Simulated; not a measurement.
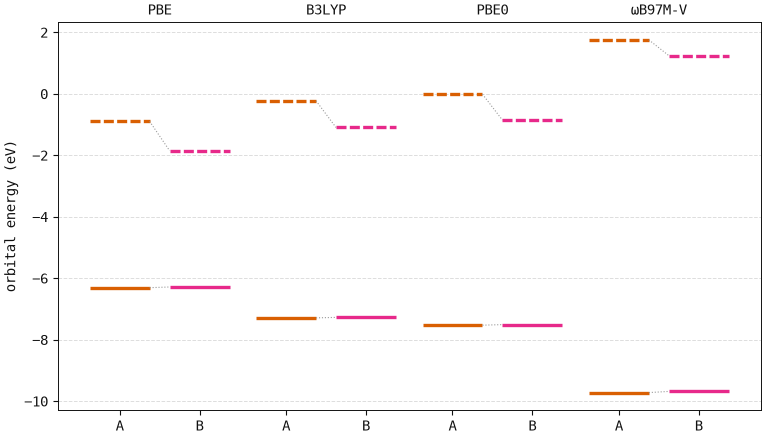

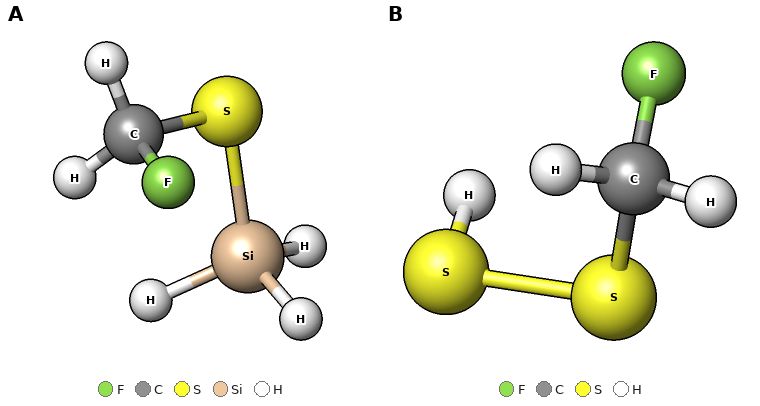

One change: A, CH₅FSSi (SMILES FCS[SiH3]), becomes B, CH₃FS₂ (SMILES FCSS). SiH₃ on S is replaced by SH. HOMO (solid) and LUMO (dashed) computed in def2-TZVPP at PBE0-D4/def2-TZVP geometries, both minima by their frequencies, gas phase. Empty levels above zero depend strongly on the basis.

What does the change do to HOMO and LUMO?

Answer. PBE: the HOMO rises by 0.02 eV, the LUMO falls by 0.95 eV, and the separation goes from 5.41 to 4.43 eV. B3LYP: the HOMO rises by 0.02 eV, the LUMO falls by 0.87 eV, and the separation goes from 7.06 to 6.18 eV. PBE0: the HOMO rises by 0.02 eV, the LUMO falls by 0.84 eV, and the separation goes from 7.52 to 6.65 eV. ωB97M-V: the HOMO rises by 0.04 eV, the LUMO falls by 0.51 eV, and the separation goes from 11.48 to 10.92 eV.

Do the functionals agree on the effect?

Answer. They agree on the direction for both levels; the HOMO shift lies between 0.02 and 0.04 eV and the LUMO shift between −0.95 and −0.51 eV, while the separations themselves differ by up to 6.5 eV between functionals.

Note: one conformer of each flexible molecule.
